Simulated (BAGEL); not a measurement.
# HF/3-21G (density fitting with qzvpp-jkfit) run of MgHCl (SMILES [MgH][Cl])

Aim: the vertical singlet–triplet gap of MgHCl at HF/3-21G (density fitting with qzvpp-jkfit), from 2 runs. 

The results are computed with BAGEL 1.2.2.

7 further runs of the same task are left out: 1 that didn't finish, 6 set aside as unsound or not needed. Runs told in other sessions of the task aren't counted.

## Step 1: The structure to begin with

MgHCl: 3 atoms, total charge 0, spin state singlet. As SMILES, `[MgH][Cl]`. Geometry: relaxed at PBE0-D4/def2-TZVP.

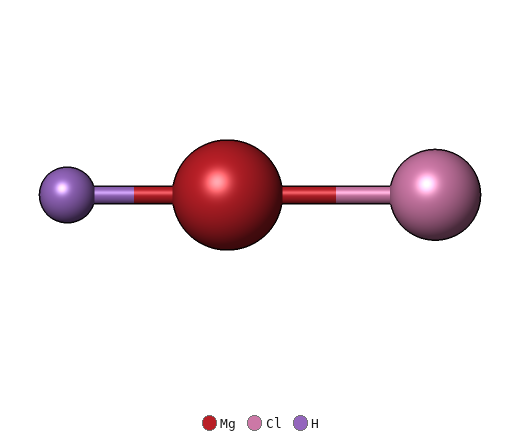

The structure, seen from a chosen angle (magnesium red, chlorine pink, hydrogen purple).

## Step 2: The energy at HF/3-21G (density fitting with qzvpp-jkfit)

The input, job.json:

```json
{ "bagel": [

{
  "title": "molecule",
  "basis": "3-21g",
  "df_basis": "qzvpp-jkfit",
  "angstrom": true,
  "geometry": [
    { "atom": "Mg", "xyz": [      -0.150000,      -0.002000,      -0.082600 ] },
    { "atom": "Cl", "xyz": [       1.766500,      -0.265500,       0.937500 ] },
    { "atom": "H", "xyz": [      -1.627500,       0.202700,      -0.868200 ] }
  ]
},

{ "title": "hf" },

{ "title": "print", "file": "orbitals.molden", "orbitals": true }

]}
```

The run is started by

```
BAGEL_NUM_THREADS=1 BAGEL job.json > job.out
```

The program printed:

```text
* using 1 threads per process

  ===============================================================
  ===============================================================

  *** Geometry ***

  { "atom" : "Mg", "xyz" : [     -0.283459,     -0.003779,     -0.156091 ] },
  { "atom" : "Cl", "xyz" : [      3.338201,     -0.501722,      1.771618 ] },
  { "atom" : "H", "xyz" : [     -3.075529,      0.383047,     -1.640660 ] },

  Number of auxiliary basis functions:      258

  Since a DF basis is specified, we compute 2- and 3-index integrals:
    o Being stored without compression. Storage requirement is 0.002 GB

  Number of basis functions:       28
  Number of electrons      :       30

    * METHOD: MOLECULE                             0.03

  *** RHF ***

  === Nuclear Repulsion ===
    55.4502018295

      * DIIS with orbital gradients will be used.

  === RHF iteration (3-21g) ===
      0       -656.37103295          0.01488809           0.00
      1       -656.40884052          0.00493945           0.00
      2       -656.41296708          0.00103941           0.00
      3       -656.41319817          0.00009750           0.00
      4       -656.41320043          0.00000807           0.00
      5       -656.41320045          0.00000134           0.00
      6       -656.41320045          0.00000027           0.00
      7       -656.41320045          0.00000006           0.00
      8       -656.41320045          0.00000001           0.00
    * SCF iteration converged.

    * Permanent dipole moment:
           (    0.886517,    -0.120359,     0.472685) a.u.

    * METHOD: HF                                   0.08

    * METHOD: PRINT                                0.00

  ===============================================================
```

Wall time 0.28 s (1 thread of Intel Xeon 6975P-C (Granite Rapids), shared host).

## Step 3: The triplet at the same level

The input, input.json:

```json
{ "bagel" : [

{
  "title" : "molecule",
  "basis" : "3-21g",
  "df_basis" : "qzvpp-jkfit",
  "angstrom" : true,
  "geometry" : [
    { "atom" : "Mg", "xyz" : [      -0.150000,      -0.002000,      -0.082600 ] },
    { "atom" : "Cl", "xyz" : [       1.766500,      -0.265500,       0.937500 ] },
    { "atom" : "H", "xyz" : [      -1.627500,       0.202700,      -0.868200 ] }
  ]
},

{
  "title" : "uhf",
  "nopen" : 2
},

{
  "title" : "print",
  "file" : "orbitals.molden",
  "orbitals" : true
}

]}
```

The run is started by

```
BAGEL_NUM_THREADS=1 BAGEL input.json > input.out
```

The program printed:

```text
* using 1 threads per process

  ===============================================================
  ===============================================================

  *** Geometry ***

  { "atom" : "Mg", "xyz" : [     -0.283459,     -0.003779,     -0.156091 ] },
  { "atom" : "Cl", "xyz" : [      3.338201,     -0.501722,      1.771618 ] },
  { "atom" : "H", "xyz" : [     -3.075529,      0.383047,     -1.640660 ] },

  Number of auxiliary basis functions:      258

  Since a DF basis is specified, we compute 2- and 3-index integrals:
    o Being stored without compression. Storage requirement is 0.002 GB

  Number of basis functions:       28
  Number of electrons      :       30

    * METHOD: MOLECULE                             0.03

  *** Open-shell HF ***

  === Nuclear Repulsion ===
    55.4502018295

      * DIIS with orbital gradients will be used.

  === UHF iteration (3-21g) ===
      0       -656.16028805          0.02921264           0.01
      1       -656.21340751          0.01396506           0.01
      2       -656.22523965          0.00687940           0.01
      3       -656.22874745          0.00332393           0.01
      4       -656.23103663          0.00089402           0.01
      5       -656.23114226          0.00042851           0.01
      6       -656.23117743          0.00008011           0.01
      7       -656.23118004          0.00003398           0.01
      8       -656.23118063          0.00000318           0.01
      9       -656.23118065          0.00000171           0.01
     10       -656.23118066          0.00000106           0.01
     11       -656.23118066          0.00000082           0.01
     12       -656.23118066          0.00000030           0.01
     13       -656.23118066          0.00000004           0.01
     14       -656.23118066          0.00000002           0.01
     15       -656.23118066          0.00000001           0.01
     16       -656.23118066          0.00000001           0.01
    * SCF iteration converged.

    * S^2 (UHF) is 2.0037

    * Permanent dipole moment:
           (    2.544912,    -0.358819,     1.349821) a.u.

    * METHOD: UHF                                  0.13

    * METHOD: PRINT                                0.00

  ===============================================================
```

It took 0.32 s on 1 thread of Intel Xeon 6975P-C (Granite Rapids), shared host.

## Step 4: Outcome

Level: HF/3-21G (density fitting with qzvpp-jkfit).

| quantity | value |
| --- | --- |
| singlet: total energy | -656.41320 Eh |
| singlet: dipole moment | 2.57 D |
| singlet: HOMO energy | -11.37 eV |
| singlet: LUMO energy | 1.37 eV |
| singlet: HOMO–LUMO gap | 12.74 eV |
| triplet: total energy | -656.23118 Eh |
| triplet: dipole moment | 7.38 D |
| triplet: ⟨S²⟩ | 2.004 |
| vertical energy of the triplet above the singlet | 4.953 eV |

**Reading.** At this shape the triplet lies 4.95 eV (114 kcal/mol) above the singlet.
